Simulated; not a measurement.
C2H5FGeO (SMILES C[CH]1[O][GeH]1[F])

Input

```
crystal:
  periodic: [false, false, false]
  atoms:
    - { symbol: C, position_ang: [-0.8017, -0.0365, 1.1199] }
    - { symbol: C, position_ang: [-0.121, 0.6493, -0.0612] }
    - { symbol: O, position_ang: [-0.46166, 0.05992, -1.19629] }
    - { symbol: Ge, position_ang: [-1.34654, 1.63843, -1.21731] }
    - { symbol: F, position_ang: [-0.60353, 2.75018, -2.33291] }
    - { symbol: H, position_ang: [-0.9285, 0.7552, 1.9381] }
    - { symbol: H, position_ang: [-0.2932, -0.8946, 1.4797] }
    - { symbol: H, position_ang: [-1.8339, -0.2613, 0.7788] }
    - { symbol: H, position_ang: [0.9542, 0.92136, -0.03236] }
    - { symbol: H, position_ang: [-2.85944, 1.33515, -1.25613] }
basis:
  gaussian: { orbitals: def2-SVP }
hamiltonian:
  xc: revpbe
relax:
  f_tol: 0.015
  max_steps: 40
output:
  orbitals: {}
```

Run with:

```sh
dft run input.yaml --threads 2 --pin off --max-ram 3072MiB --backend cpu --events-out ev --progress --plain --runs-dir out
```

The fields are those of the relaxed geometry.

Method: RKS revPBE/def2-SVP.

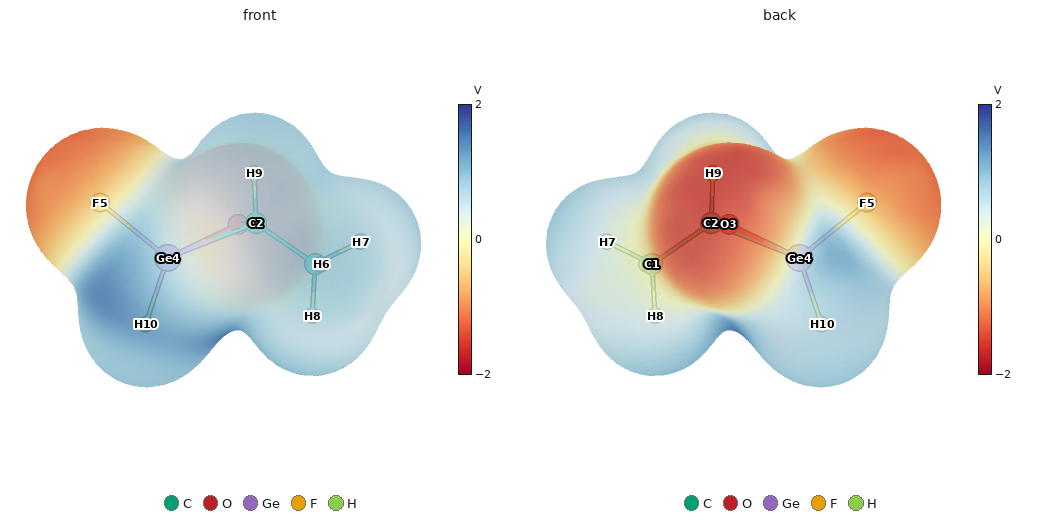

Figure 1. The molecular electrostatic potential painted on the density surface at 0.002 e/bohr³, seen from the front and from behind; the colour scale runs from red (negative) to blue (positive).

### Where is the surface potential most negative and most positive?

The most negative region (about −1.6 V, or −37 kcal/mol for a unit charge) lies over O3, the most positive (about +1.5 V, or +35 kcal/mol for a unit charge) over Ge4. O3 is a likely acceptor of a hydrogen bond.

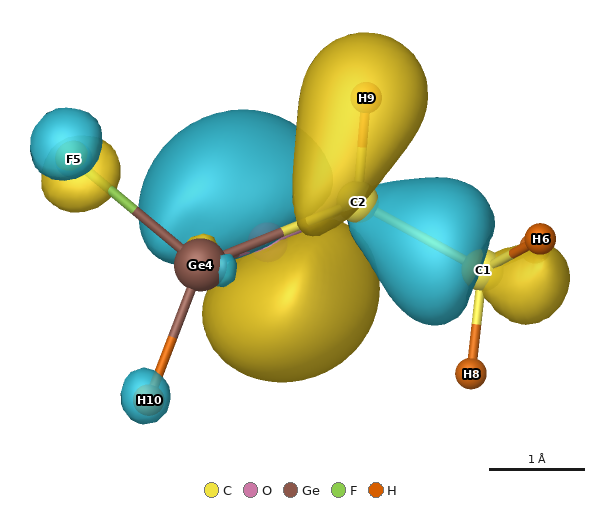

Figure 2. The HOMO−1 at ±0.1 Å⁻³ᐟ² (yellow and cyan are the two phases), seen at a tilt.

### Describe this orbital and give its energy.

It lies mainly on O3 (about 65 %), C2 (about 10 %), C1 (about 5 %) and Ge4 (about 5 %); largely a lone pair of O3. Its energy is −6.27 eV.

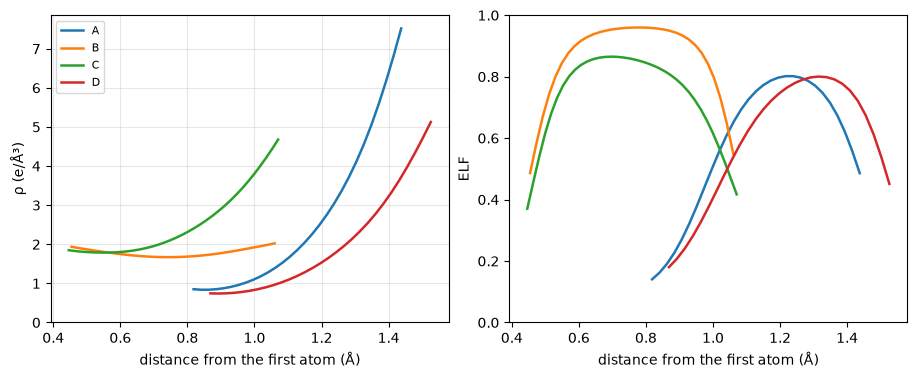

Figure 3. Total electron density and ELF along straight lines between neighbouring atoms. The curves leave out the atomic cores.

### Which curve belongs to which contact (C–C, C–O, Ge–F and Ge–O)? The first atom named is at distance zero.

Curve A: Ge–F (1.77 Å): ρ at the midpoint is about 0.85 e/Å³; the ELF peaks at about 0.80 in the valence shell of F, 0.5 Å from its nucleus, and is about 0.25 at the midpoint. Curve B: C–C (1.51 Å): the density is about 1.7 e/Å³ at the midpoint; the ELF peaks at about 0.95 between the atoms, as expected for a shared electron pair. Curve C: C–O (1.43 Å): the density is about 2 e/Å³ at the midpoint, with its minimum of 1.8 e/Å³ about 0.6 Å from C; the ELF peaks at about 0.85 between the atoms: a shared but strongly polarised pair. Curve D: Ge–O (1.88 Å): the density is about 0.76 e/Å³ at the midpoint; the ELF peaks at about 0.80 in the valence shell of O, 0.6 Å from its nucleus, and is about 0.30 at the midpoint.

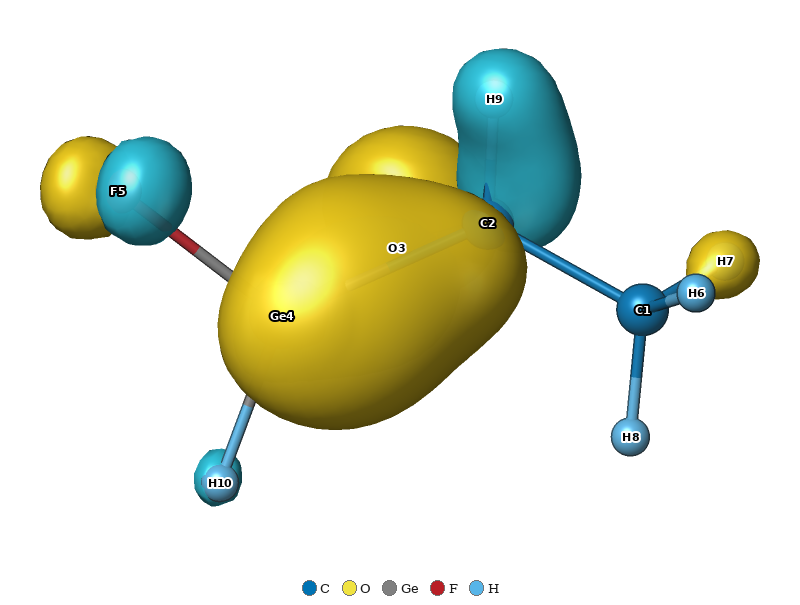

Figure 4. The HOMO at ±0.15 Å⁻³ᐟ² (yellow and cyan are the two phases), seen across its widest extent.

### Where does this orbital lie, and at what energy?

It lies mainly on O3 (about 35 %), Ge4 (about 30 %), C2 (about 15 %) and F5 (about 5 %). Its energy is −5.90 eV.

The revPBE/def2-SVP relaxation behind this (10 atoms in its input) took 24 s of wall time on 2 threads of Arm Neoverse V2, with a peak memory of 0.16 GiB. The host was shared, and the program was a development build.
